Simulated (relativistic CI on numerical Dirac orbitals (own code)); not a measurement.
```
atom Er  Z=68  charge=3  electrons=65
nucleus A=166  rms_radius_fm=5.2516
hamiltonian dirac-coulomb  breit=on  qed=on  c_scale=1
orbitals kli  potential=per-configuration
slater_scale 0.9
correlation none
mixing on
configurations
  [Xe] 4f11
  [Kr] 4d9 4f12 5s2 5p6
end
absorption N4,5 T=300 lorentz=0.75 gauss=0.2
crystal_field Oh B40=-570 B60=900
```

Multiplet model: relativistic Dirac–Coulomb–Breit theory, one configuration a step, Slater integrals scaled by 0.9, 300 K, Voigt broadening (Lorentzian 0.75 eV, Gaussian 0.2 eV full widths), computed with a radial Dirac CI code. Dichroism is for the ground state at zero temperature, magnetised by a magnetic field of 10 T along z.

The N₄,₅ X-ray absorption spectrum that results:

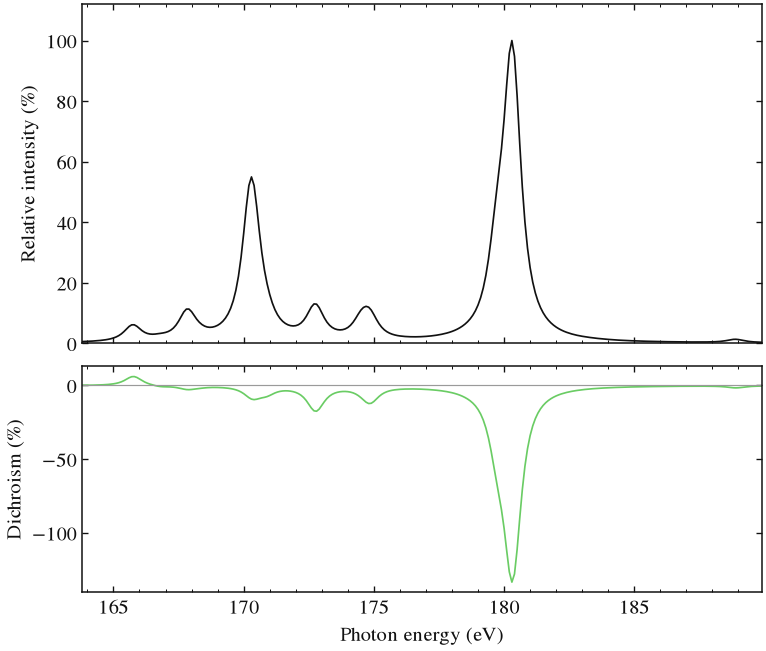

The main maxima lie at 167.9 eV (11), 170.3 eV (55), 172.7 eV (13), 174.7 eV (12) and 180.3 eV (100), heights in % of the largest; the centroid is at 175.9 eV. The ground state has S = 1.48. The circular dichroism (Δm = −1 less Δm = +1) is largest at 180.3 eV, −133 % of the isotropic maximum. The magnetised ground state has ⟨Lz⟩ = −2.70 and ⟨Sz⟩ = −0.70.

Limits of the model: free-ion energies, so absolute edge positions are off by a few eV from solids; core and valence shell share one n, so the strongest features autoionise and are far broader and can lie several eV off in experiment.
